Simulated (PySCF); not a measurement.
# NMR shielding calculation, with input and output: C₄H₆F₂O₂

C₄H₆F₂O₂, SMILES FC1(F)COCOC1, computed with GIAO wB97X-D/pcSseg-1 NMR shielding, non-relativistic, IEF-PCM chloroform (PySCF 2.14.0).

The geometry comes from this level: PBE0-D3(BJ)/def2-SVP. Figures and captions count atoms from 1; the log counts them from 0 in places.

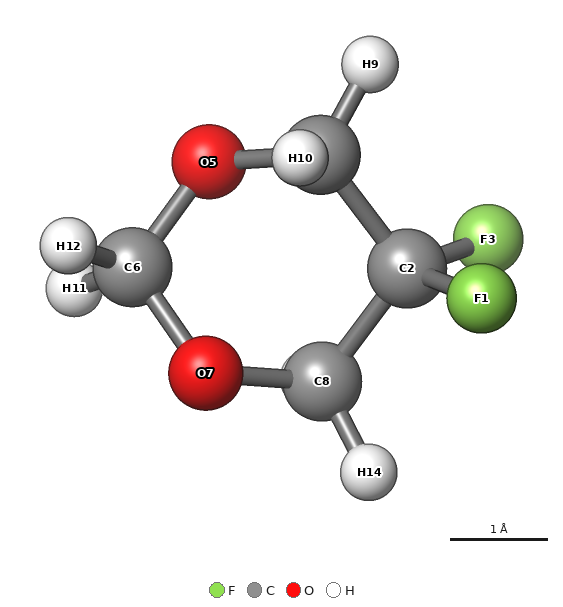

The input geometry (ball-and-stick view, seen at a tilt; atoms are numbered from 1 in the order of the input). Bond lengths as drawn: C–C 1.53 Å, C–F 1.36 Å, C–H 1.10 to 1.11 Å and C–O 1.40 Å.

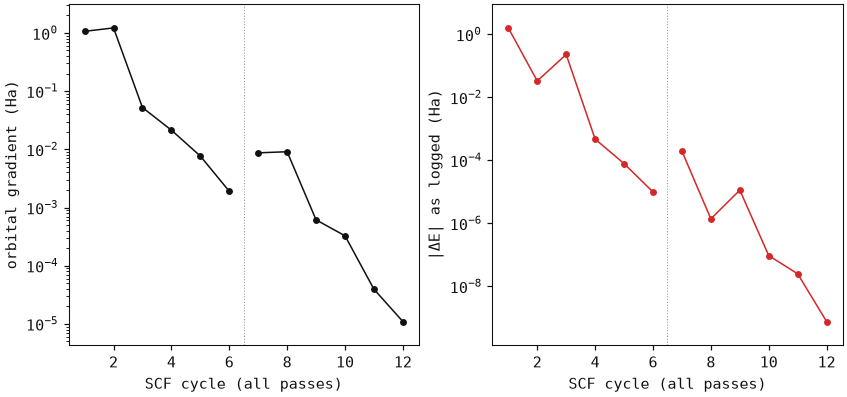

Convergence of the self-consistent field: orbital gradient and size of the energy change against the SCF cycle. The dotted line marks the change from a coarse to the final integration grid. The first 6 cycles use a coarse grid, the final grid takes over at cycle 7, and the field converges after 12 cycles in all.

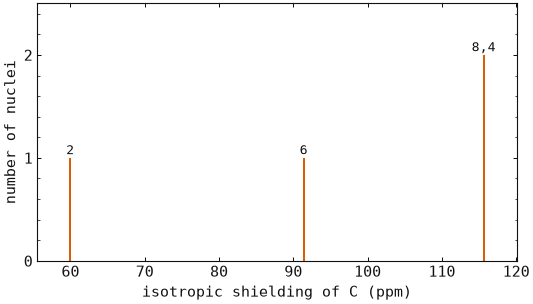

Isotropic shieldings of the carbon nuclei in this fixed geometry, labelled by atom number; shielding grows to the right, so chemical shift grows to the left. The least shielded is C2 (60.0 ppm), the most shielded C4 (115.7 ppm).

The input and output of the run follow.

Input:
```
{"job": {"xc": "wB97X-D", "basis": "pcSseg-1", "solvent": "chloroform", "kind": "nmr", "pop": false}, "charge": 0, "multiplicity": 1}
F     -1.741630     0.329350    -1.474710
C     -1.191017     0.047747    -0.268294
F     -2.220037    -0.170390     0.586627
C     -0.331120     1.223157     0.186411
O      0.676769     0.742777     1.032843
C      1.596928    -0.064313     0.358505
O      0.994968    -0.806205    -0.660913
C     -0.310643    -1.196731    -0.336206
H     -0.943991     1.933211     0.757111
H      0.073397     1.727549    -0.709717
H      2.047057    -0.718085     1.129282
H      2.386672     0.535987    -0.131270
H     -0.366605    -1.718378     0.636437
H     -0.671425    -1.866149    -1.128272
```

The first line tells a small driver script what to run in PySCF; the rest is the geometry in Å.

Launched with:
```bash
OMP_NUM_THREADS=1 python <driver script> task.json out
```

Output:
```
coarse grid: 12408 points
cycle   1  E = -505.6725460274  dE =  1.599e+00  |g| = 1.066e+00  |ddm| = 3.245e+00
cycle   2  E = -505.6394841892  dE =  3.306e-02  |g| = 1.221e+00  |ddm| = 1.119e+00
cycle   3  E = -505.8690968618  dE = -2.296e-01  |g| = 5.224e-02  |ddm| = 5.893e-01
cycle   4  E = -505.8695676371  dE = -4.708e-04  |g| = 2.137e-02  |ddm| = 4.424e-02
cycle   5  E = -505.8696462369  dE = -7.860e-05  |g| = 7.661e-03  |ddm| = 1.882e-02
cycle   6  E = -505.8696560951  dE = -9.858e-06  |g| = 1.901e-03  |ddm| = 5.594e-03
final grid: 122688 points
cycle   7  E = -505.9520328364  dE = -1.955e-04  |g| = 8.702e-03  |ddm| = 4.306e-02
cycle   8  E = -505.9520342159  dE = -1.379e-06  |g| = 9.091e-03  |ddm| = 1.031e-02
cycle   9  E = -505.9520455086  dE = -1.129e-05  |g| = 6.127e-04  |ddm| = 4.224e-03
cycle  10  E = -505.9520456028  dE = -9.422e-08  |g| = 3.265e-04  |ddm| = 1.005e-03
cycle  11  E = -505.9520456276  dE = -2.484e-08  |g| = 3.937e-05  |ddm| = 3.176e-04
cycle  12  E = -505.9520456284  dE = -7.576e-10  |g| = 1.096e-05  |ddm| = 1.032e-04
converged SCF energy = -505.9520456284

GIAO shielding tensors (ppm)
atom      isotropic    diamagn.    paramagn.     s11        s22        s33       span
  0 F      308.133     473.959    -165.826    221.947    349.169    353.282    131.335
  1 C       59.966     247.668    -187.703     51.494     53.969     74.434     22.940
  2 F      308.185     473.973    -165.788    222.030    349.175    353.351    131.321
  3 C      115.673     247.111    -131.437     94.900    110.641    141.478     46.578
  4 O      301.578     398.027     -96.449    271.721    282.082    350.931     79.210
  5 C       91.399     240.452    -149.053     74.713     88.577    110.907     36.193
  6 O      301.241     398.012     -96.771    272.127    281.085    350.511     78.384
  7 C      115.567     247.121    -131.555     94.834    110.495    141.370     46.536
  8 H       27.296      28.107      -0.811     23.643     26.806     31.438      7.795
  9 H       27.553      29.734      -2.182     24.035     27.103     31.519      7.484
 10 H       26.359      27.832      -1.473     21.614     25.484     31.978     10.364
 11 H       26.356      27.825      -1.469     21.609     25.481     31.977     10.368
 12 H       27.554      29.729      -2.175     24.029     27.115     31.517      7.488
 13 H       27.285      28.103      -0.818     23.634     26.791     31.431      7.797
```

Summary:

| quantity | value |
| --- | --- |
| outcome | converged |
| total energy | −505.952046 hartree |
| HOMO | −9.55 eV |
| LUMO | 3.62 eV |
| dipole moment | 1.48 D |
| isotropic shielding, F | 308.1 to 308.2 ppm |
| isotropic shielding, C | 60.0 to 115.7 ppm |
| isotropic shielding, O | 301.2 to 301.6 ppm |
| isotropic shielding, H | 26.4 to 27.6 ppm |
| hardware | 1 CPU thread, shared host |
| wall time | 21 s |
| peak memory | 1.1 GiB |

Hardware: one thread of Intel Xeon Platinum 8488C. The machine was shared with other jobs.
